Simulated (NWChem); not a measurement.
# Run report: C₂H₃F₂, single-point calculation

C₂H₃F₂, multiplicity 2, SMILES [CH2]C(F)F, computed with TPSS/STO-6G, UKS (NWChem 7.3.0).

The geometry comes from this level: PBE0-D4/def2-TZVP.

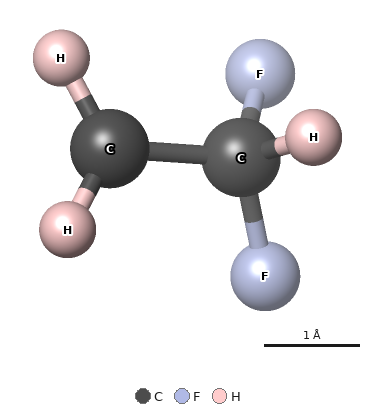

*The input geometry (ball-and-stick view, seen at a tilt).*

## Input file
```python
from ase.io import read
from ase.calculators.nwchem import NWChem

system = read('c2h3f2.xyz')

calc = NWChem(
    label='c2h3f2',
    theory='dft',
    memory='2200 mb',
    basis='STO-6G',
    basispar='spherical',
    dft={'xc': 'xtpss03 ctpss03', 'mult': '2', 'grid': 'xfine', 'convergence': 'energy 1e-06', 'direct': None, 'iterations': '100'},
    task='energy',
)
system.calc = calc

print("Total energy (eV):", round(system.get_potential_energy(), 6))
```

## File c2h3f2.xyz
```
7

C     -0.468000     0.743100    -0.025100
C      0.348800    -0.483100    -0.009500
F      0.499900    -0.944400     1.262800
F     -0.245800    -1.466400    -0.738900
H     -1.057400     0.978000    -0.899700
H     -0.376000     1.451700     0.785400
H      1.359700    -0.346900    -0.420900
```

## File c2h3f2.nwi
```
title "c2h3f2"

permanent_dir c2h3f2

scratch_dir c2h3f2

start c2h3f2

geometry units angstrom nocenter noautosym noautoz
  C  -4.6800000000000003e-01 7.4309999999999998e-01 -2.5100000000000001e-02
  C  3.4880000000000000e-01 -4.8309999999999997e-01 -9.4999999999999998e-03
  F  4.9990000000000001e-01 -9.4440000000000002e-01 1.2627999999999999e+00
  F  -2.4579999999999999e-01 -1.4663999999999999e+00 -7.3890000000000000e-01
  H  -1.0573999999999999e+00 9.7799999999999998e-01 -8.9970000000000006e-01
  H  -3.7600000000000000e-01 1.4517000000000000e+00 7.8539999999999999e-01
  H  1.3596999999999999e+00 -3.4689999999999999e-01 -4.2090000000000000e-01
end

memory 2200 mb

basis spherical noprint
   * library STO-6G
end

dft
  xc xtpss03 ctpss03
  mult 2
  grid xfine
  convergence energy 1e-06
  direct
  iterations 100
end

task dft energy
```

Machine: 1 thread of Intel Xeon (Granite Rapids), 16 GiB of memory available, shared host.

Launch command:
```bash
export ASE_NWCHEM_COMMAND="nwchem PREFIX.nwi > PREFIX.nwo"
python run.py
```

## What the program printed
```
Total energy (eV): -7522.073654
```

## Results in brief

| quantity | value |
| --- | --- |
| outcome | converged |
| total energy | −276.431110 hartree |
| basis functions | 23 |
| ⟨S²⟩ | 0.755 |
| dipole moment | 1.06 D |
| wall time | 50 s |
| peak memory | 0.13 GiB |
